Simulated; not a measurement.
# Band structure of WS₂

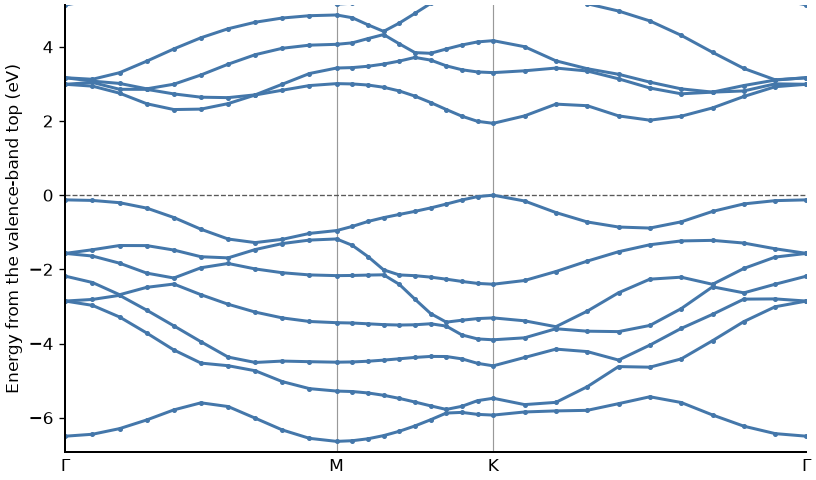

A single layer of WS₂ with a hexagonal cell, 3.1 Å from its lowest to its highest nuclei, a = 3.146 Å in the plane. These bands were taken from a PBEsol calculation by the program (a plane-wave cutoff of 420 eV and 9 × 9 × 1 k-points). Dots are the computed points. Zero is the top of the valence band.

Both band edges lie at K on this path. The smallest gap on the path, 1.94 eV, is a vertical one to within 0.01 eV. The top valence bands (7 of them) reach down to −6.6 eV. PBEsol as a rule gives too small a gap, so the measured one is probably larger. Spin–orbit coupling is left out.

Measured cost: 4.9 s on 1 × NVIDIA H100 80GB HBM3 (shared by up to 6 runs) with 3 threads of AMD EPYC 7R13 (Zen 3), shared host (SCF and bands, PBEsol, WS2, 3 atoms, k-mesh 9×9×1, cutoff 420 eV).
